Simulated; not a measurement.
# Layer-resolved density of states of honeycomb PN bilayer, like faces together

The density of states of honeycomb PN bilayer, like faces together, projected onto the atoms of each layer (r²SCAN-D4, 18 × 18 k-points in the plane). Symbols along the top name the layers, the dashed line is the valence edge. The brightest or darkest 1 % of values share one colour.

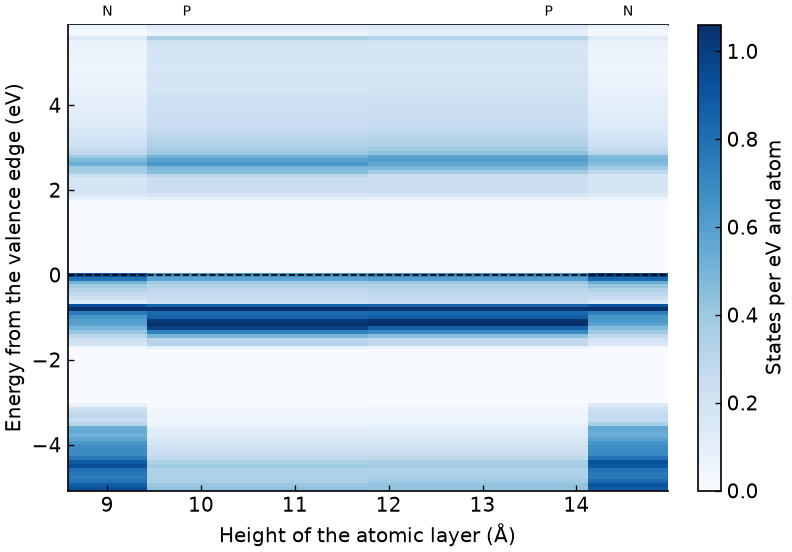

On this mesh of k-points the gap is 1.69 eV, and no layer has states in it. In the top 1 eV of the valence band the N layers at 9.0 and 14.5 Å have the most states per atom (0.60 per eV), in the lowest 1 eV of the conduction band the P layer at 9.8 Å (0.29). Whether such a sheet can be made isn't tested here.

Unless a measurement is named, the values are calculated.

Run time: 38 s on 2 threads of Arm Neoverse V1, shared host (SCF, bands and DOS, r2SCAN-D4, PN, 4 atoms, k-mesh 18×18×1, cutoff 500 eV).
